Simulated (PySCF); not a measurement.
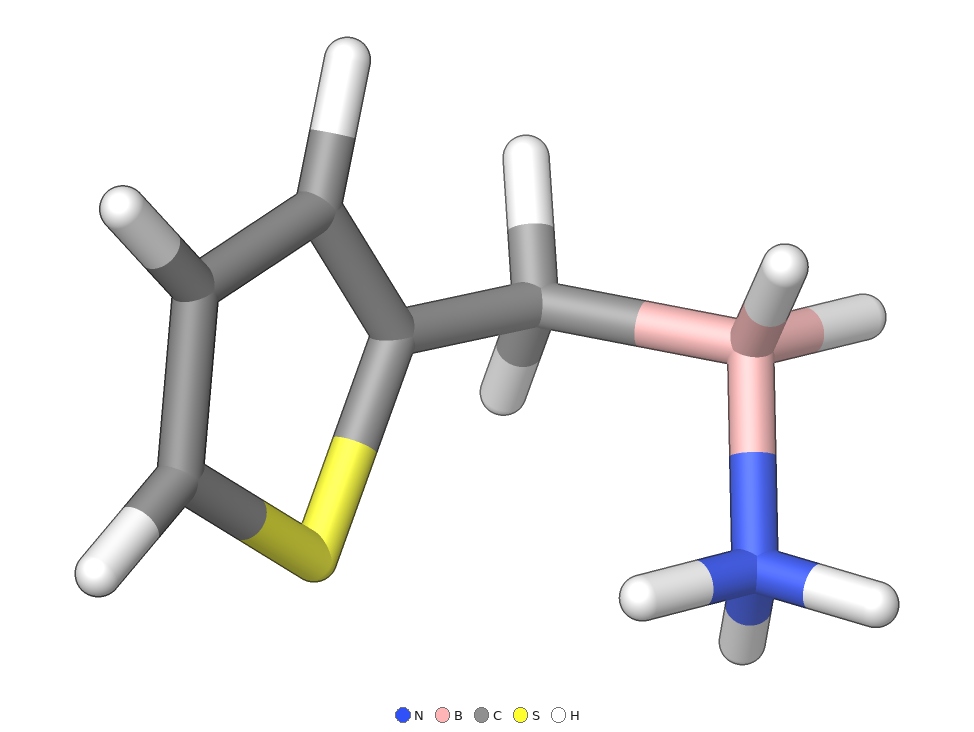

The geometry was computed by an optimisation with GFN2-xTB. No frequency run is at hand to confirm it as a minimum. Level of theory: PBE0/def2-SVPD, gas phase (PySCF 2.14.0). Excitations: vertical, linear response.

Q: What is the dipole moment?

A: 3.59 D.

Q: What is the lowest vertical singlet excitation?

A: 5.00 eV.

Q: Give the HOMO energy (Kohn–Sham orbital) at this level.

A: −6.08 eV.

Q: What is the brightest of the 8 lowest singlets?

A: 5.13 eV.

The geometry is semi-empirical. Around B such bond lengths and angles can be off by a tenth of an ångström or more and by several degrees, and values that hang on the shape move with them.

Run time: the TDDFT PBE0/def2-SVPD run behind this (18 atoms in its input) took 1.7 min on one thread of Arm Neoverse N1, with a peak memory of 1 GiB. The host was shared, so the time is rough.
